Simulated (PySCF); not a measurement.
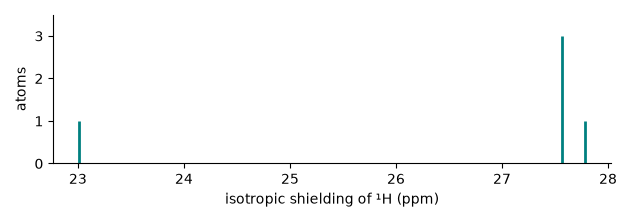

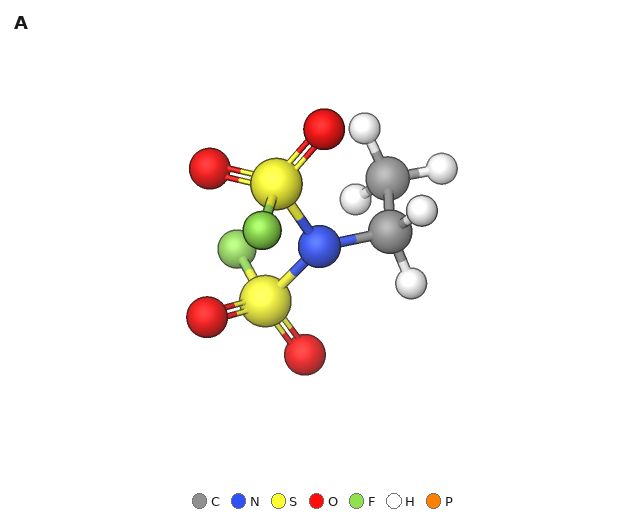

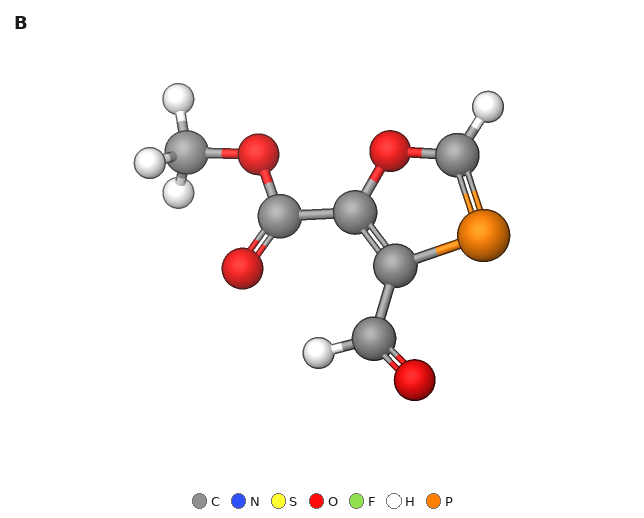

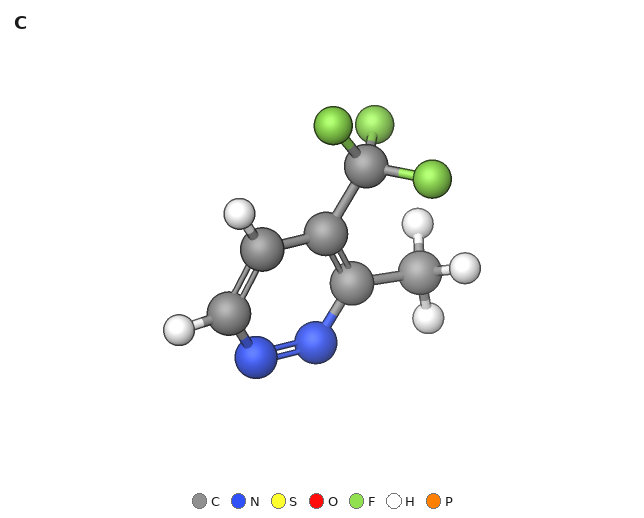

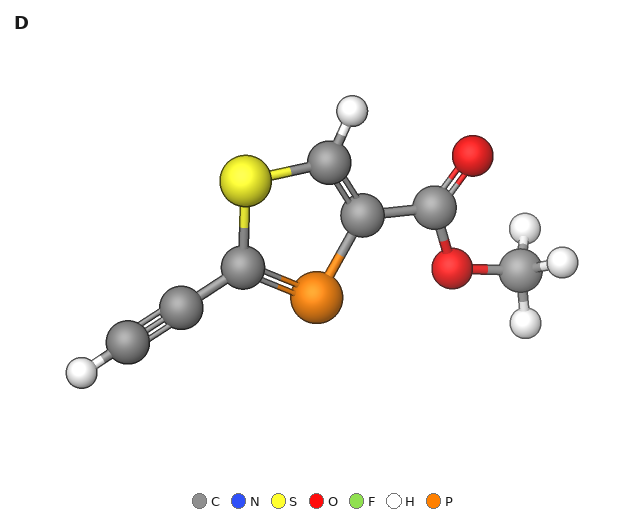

The sticks are computed shieldings of one of the molecules, for one fixed geometry (GFN2-xTB) with near-equal lines merged to their mean. Low shielding means a high chemical shift. Method: GIAO PBE0/pcSseg-1 NMR shielding, non-relativistic, gas phase (PySCF 2.14.0).

### Which molecule gives this pattern?

D, `C#Cc1pc(C(=O)OC)cs1`. Its 5 H atoms give lines at 23.01, 27.57 (3 atoms), 27.79 ppm.

The geometry is semi-empirical. Around P such bond lengths and angles can be off by a tenth of an ångström or more and by several degrees, and values that hang on the shape move with them.

Time and hardware: 4 timed runs behind this (PBE0/pcSseg-1 NMR shielding; inputs of 16 atoms) took 94 s to 2.6 min of wall time each, on one thread (processor not recorded).
